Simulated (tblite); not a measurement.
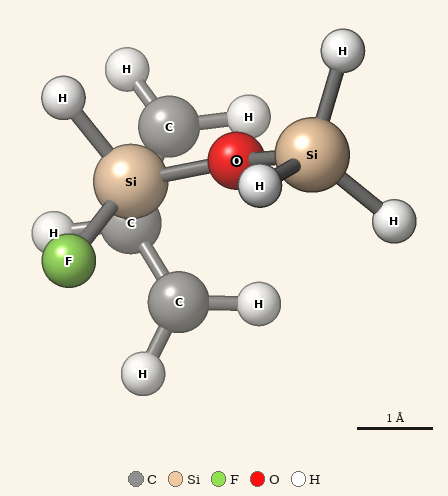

**Figure 1.** The starting structure (ball-and-stick view, seen at a tilt).

Saddle-point search, with input and output: C$_{3}$H$_{9}$FOSi$_{2}$

- system: C$_{3}$H$_{9}$FOSi$_{2}$, SMILES C=CC[Si@@H](F)O[SiH3]
- method: GFN2-xTB saddle search (eigenvector following) and harmonic vibrations, gas phase (tblite 0.8.0)

The program's output
```
step      E/eV     max force
  0    -635.29325   0.1209
  1    -635.29534   0.0453
  2    -635.29597   0.1498
  3    -635.29658   0.0214
  4    -635.29757   0.0450
  5    -635.29711   0.0071
  6    -635.29762   0.0108
  7    -635.29810   0.0197
  8    -635.29868   0.0226
  9    -635.29930   0.0229
 10    -635.29976   0.0184
 11    -635.30064   0.0150
 12    -635.30153   0.0492
 13    -635.30105   0.0086
 14    -635.30157   0.0159
 15    -635.30215   0.0159
 16    -635.30258   0.0081
 17    -635.30304   0.0258
 18    -635.30276   0.0042
 19    -635.30305   0.0065
 20    -635.30319   0.0104
 21    -635.30332   0.0063
 22    -635.30339   0.0133
 23    -635.30341   0.0010
lowest wavenumbers (cm-1): -420.5 17.1 53.1 71.2 90.9 195.9
```

Trajectory as extended XYZ (Å, eV, eV/Å), 7 of the 12 frames kept, from step=0 to step=23
```
16
Properties=species:S:1:pos:R:3:forces:R:3 step=0 energy=-635.29325
C     1.5281   -0.8037    0.9598    0.1140  -0.0370   0.0160
C     1.6539    0.5890    0.8897   -0.0050  -0.0190   0.0060
C     1.2512    1.3301   -0.2345   -0.0820  -0.0500   0.0500
Si   -0.3767    0.2745    0.7840   -0.0060   0.0850  -0.0410
F    -1.2088    1.6770    0.9414    0.0010   0.0020  -0.0230
O    -0.9269   -0.5191   -0.4920    0.0080  -0.0010   0.0020
Si   -2.0636   -0.9026   -1.5854    0.0060   0.0000   0.0020
H     1.6406   -1.3809    0.0574   -0.0040   0.0040   0.0050
H     1.8333   -1.3012    1.8644   -0.0130  -0.0090  -0.0070
H     1.8424    1.1238    1.8115    0.0090   0.0140  -0.0050
H     1.3795    0.8909   -1.2111   -0.0070  -0.0020  -0.0040
H     1.3461    2.4024   -0.1993   -0.0080   0.0060  -0.0030
H    -0.8915   -0.3267    2.0154   -0.0110  -0.0080  -0.0050
H    -2.2830   -2.3339   -1.3919   -0.0090  -0.0060   0.0060
H    -1.4607   -0.6043   -2.8833   -0.0020   0.0160  -0.0030
H    -3.2640   -0.1152   -1.3263    0.0080   0.0050   0.0040
16
Properties=species:S:1:pos:R:3:forces:R:3 step=4 energy=-635.29757
C     1.5584   -0.7871    1.0153    0.0040   0.0110   0.0010
C     1.6453    0.6078    0.8848   -0.0050  -0.0050  -0.0080
C     1.2321    1.2827   -0.2734    0.0040  -0.0060   0.0080
Si   -0.3701    0.2141    0.7815   -0.0040  -0.0070  -0.0080
F    -1.2289    1.6071    0.8741    0.0010  -0.0020   0.0010
O    -0.8968   -0.6430   -0.4658   -0.0360  -0.0010  -0.0270
Si   -2.0606   -0.8559   -1.5837    0.0350  -0.0090   0.0210
H     1.7059   -1.3969    0.1396   -0.0010   0.0040   0.0070
H     1.8661   -1.2368    1.9437   -0.0020   0.0060  -0.0080
H     1.8105    1.1899    1.7825   -0.0010  -0.0040  -0.0090
H     1.3729    0.8020   -1.2288   -0.0020   0.0010   0.0060
H     1.2889    2.3587   -0.2889   -0.0020  -0.0120  -0.0010
H    -0.8977   -0.3555    2.0231    0.0010   0.0020   0.0010
H    -2.3108   -2.2952   -1.5312    0.0070   0.0280  -0.0040
H    -1.4847   -0.4252   -2.8583   -0.0030  -0.0030   0.0220
H    -3.2304   -0.0666   -1.2145    0.0040  -0.0040   0.0000
16
Properties=species:S:1:pos:R:3:forces:R:3 step=8 energy=-635.29868
C     1.5661   -0.7839    1.0149    0.0010   0.0010   0.0010
C     1.6408    0.6097    0.8698   -0.0030   0.0010  -0.0040
C     1.2021    1.2706   -0.2871    0.0010  -0.0040   0.0020
Si   -0.3745    0.2023    0.8075   -0.0020  -0.0050  -0.0030
F    -1.2346    1.5932    0.9111    0.0010   0.0000   0.0010
O    -0.9253   -0.6678   -0.4199   -0.0180  -0.0010  -0.0110
Si   -2.0441   -0.8420   -1.5883    0.0200   0.0030   0.0100
H     1.7012   -1.4013    0.1428   -0.0010   0.0010   0.0030
H     1.8923   -1.2228    1.9420    0.0000   0.0020  -0.0030
H     1.8183    1.2014    1.7587    0.0000  -0.0010  -0.0050
H     1.3296    0.7815   -1.2401   -0.0020  -0.0010   0.0020
H     1.2524    2.3464   -0.3142   -0.0010  -0.0030  -0.0020
H    -0.8789   -0.3683    2.0580    0.0010   0.0010   0.0000
H    -2.3329   -2.2729   -1.5498    0.0040   0.0040  -0.0040
H    -1.4071   -0.4256   -2.8383   -0.0010   0.0010   0.0110
H    -3.2055   -0.0204   -1.2670    0.0010  -0.0010   0.0000
16
Properties=species:S:1:pos:R:3:forces:R:3 step=12 energy=-635.30153
C     1.5643   -0.7840    1.0225    0.0020   0.0000   0.0000
C     1.6335    0.6051    0.8391   -0.0070   0.0030  -0.0060
C     1.1576    1.2359   -0.3204    0.0020  -0.0070   0.0060
Si   -0.3849    0.1982    0.8529   -0.0040  -0.0100  -0.0090
F    -1.2290    1.5974    0.9638    0.0020  -0.0010   0.0000
O    -0.9876   -0.6988   -0.3306   -0.0350   0.0060  -0.0340
Si   -2.0107   -0.8172   -1.5923    0.0370   0.0120   0.0270
H     1.6699   -1.4246    0.1629   -0.0010   0.0030   0.0080
H     1.9188   -1.1993    1.9501   -0.0020   0.0030  -0.0070
H     1.8400    1.2197    1.7062   -0.0010  -0.0030  -0.0100
H     1.2550    0.7219   -1.2640   -0.0020   0.0010   0.0080
H     1.2088    2.3106   -0.3778   -0.0010  -0.0040  -0.0020
H    -0.8556   -0.3580    2.1226    0.0020   0.0020  -0.0020
H    -2.2735   -2.2524   -1.6422    0.0060   0.0050  -0.0020
H    -1.3051   -0.3325   -2.7810   -0.0080  -0.0040   0.0240
H    -3.2016   -0.0221   -1.3117    0.0110  -0.0060  -0.0010
16
Properties=species:S:1:pos:R:3:forces:R:3 step=14 energy=-635.30157
C     1.5641   -0.7841    1.0222    0.0000   0.0000   0.0000
C     1.6333    0.6051    0.8396   -0.0020   0.0010  -0.0020
C     1.1584    1.2364   -0.3198    0.0000  -0.0030   0.0010
Si   -0.3848    0.1984    0.8515   -0.0020  -0.0030  -0.0020
F    -1.2286    1.5977    0.9629    0.0010   0.0000   0.0010
O    -0.9867   -0.6971   -0.3331   -0.0130   0.0020  -0.0090
Si   -2.0109   -0.8176   -1.5918    0.0120   0.0050   0.0080
H     1.6705   -1.4242    0.1625   -0.0010   0.0000   0.0030
H     1.9178   -1.1998    1.9497    0.0000   0.0010  -0.0020
H     1.8389    1.2192    1.7070    0.0000  -0.0010  -0.0040
H     1.2567    0.7228   -1.2633   -0.0020  -0.0010   0.0020
H     1.2096    2.3111   -0.3766   -0.0010  -0.0020  -0.0020
H    -0.8564   -0.3586    2.1203    0.0010   0.0010   0.0010
H    -2.2734   -2.2528   -1.6399    0.0040   0.0030  -0.0030
H    -1.3073   -0.3343   -2.7812   -0.0020   0.0010   0.0100
H    -3.2011   -0.0222   -1.3101    0.0050  -0.0030  -0.0010
16
Properties=species:S:1:pos:R:3:forces:R:3 step=18 energy=-635.30276
C     1.5602   -0.7855    1.0246    0.0000   0.0000   0.0000
C     1.6290    0.6008    0.8231   -0.0010   0.0000  -0.0010
C     1.1360    1.2184   -0.3363    0.0000  -0.0010   0.0000
Si   -0.3906    0.2000    0.8737   -0.0010   0.0000   0.0000
F    -1.2199    1.6065    0.9949    0.0010   0.0000   0.0010
O    -1.0208   -0.7010   -0.2919   -0.0040   0.0010  -0.0010
Si   -1.9924   -0.8056   -1.5925    0.0020   0.0010   0.0010
H     1.6498   -1.4373    0.1719   -0.0010   0.0000   0.0010
H     1.9272   -1.1904    1.9517    0.0000   0.0000  -0.0010
H     1.8507    1.2256    1.6788    0.0000   0.0000  -0.0020
H     1.2178    0.6920   -1.2743   -0.0010  -0.0010   0.0000
H     1.1903    2.2919   -0.4085   -0.0010  -0.0010  -0.0010
H    -0.8471   -0.3536    2.1493    0.0000   0.0010   0.0010
H    -2.2268   -2.2436   -1.6825    0.0030   0.0020  -0.0010
H    -1.2603   -0.2846   -2.7482    0.0000   0.0010   0.0040
H    -3.2029   -0.0336   -1.3337    0.0020  -0.0020  -0.0010
16
Properties=species:S:1:pos:R:3:forces:R:3 step=23 energy=-635.30341
C     1.5480   -0.7913    1.0305    0.0000   0.0000   0.0000
C     1.6271    0.5909    0.8071    0.0000   0.0000   0.0000
C     1.1233    1.1961   -0.3543    0.0000   0.0000   0.0000
Si   -0.3966    0.2125    0.8928    0.0000   0.0000   0.0000
F    -1.2010    1.6323    1.0179    0.0000   0.0000   0.0000
O    -1.0559   -0.6912   -0.2545   -0.0010   0.0000   0.0000
Si   -1.9766   -0.7950   -1.5916    0.0000   0.0000   0.0010
H     1.6169   -1.4572    0.1869    0.0000   0.0000   0.0000
H     1.9237   -1.1860    1.9585    0.0000   0.0000   0.0000
H     1.8683    1.2262    1.6497    0.0000   0.0000   0.0000
H     1.1861    0.6545   -1.2852    0.0000   0.0000   0.0000
H     1.1889    2.2677   -0.4443    0.0000   0.0000   0.0000
H    -0.8450   -0.3309    2.1755    0.0000   0.0000   0.0000
H    -2.1245   -2.2390   -1.7453    0.0000   0.0000   0.0000
H    -1.2490   -0.1893   -2.7081    0.0000   0.0000   0.0000
H    -3.2336   -0.1005   -1.3356    0.0000   0.0000   0.0000
```

This output came from the following input.

Input file
```
{"job": {"xc": "GFN2-xTB", "basis": "xTB", "kind": "saddle"}, "charge": 0, "multiplicity": 1}
C      1.528148    -0.803716     0.959813
C      1.653924     0.589001     0.889713
C      1.251218     1.330058    -0.234498
Si    -0.376670     0.274482     0.784015
F     -1.208849     1.677041     0.941426
O     -0.926855    -0.519050    -0.492013
Si    -2.063612    -0.902614    -1.585358
H      1.640609    -1.380870     0.057411
H      1.833289    -1.301228     1.864386
H      1.842415     1.123850     1.811543
H      1.379533     0.890885    -1.211073
H      1.346103     2.402364    -0.199312
H     -0.891533    -0.326739     2.015430
H     -2.283017    -2.333937    -1.391885
H     -1.460692    -0.604337    -2.883335
H     -3.264010    -0.115190    -1.326264
```

The first line tells a small driver script what to run in tblite; the rest is the geometry in Å.

Launch command:
```bash
OMP_NUM_THREADS=1 python <driver script> task.json out
```

Key numbers

| quantity | value |
| --- | --- |
| outcome | converged |
| total energy | −635.3034 eV |
| point group | C1 |
| hardware | 1 CPU thread, shared host |
| wall time | 8.1 s |
| peak memory | 0.2 GiB |

Hardware used: one thread of Arm Neoverse V2. The machine was shared with other jobs.
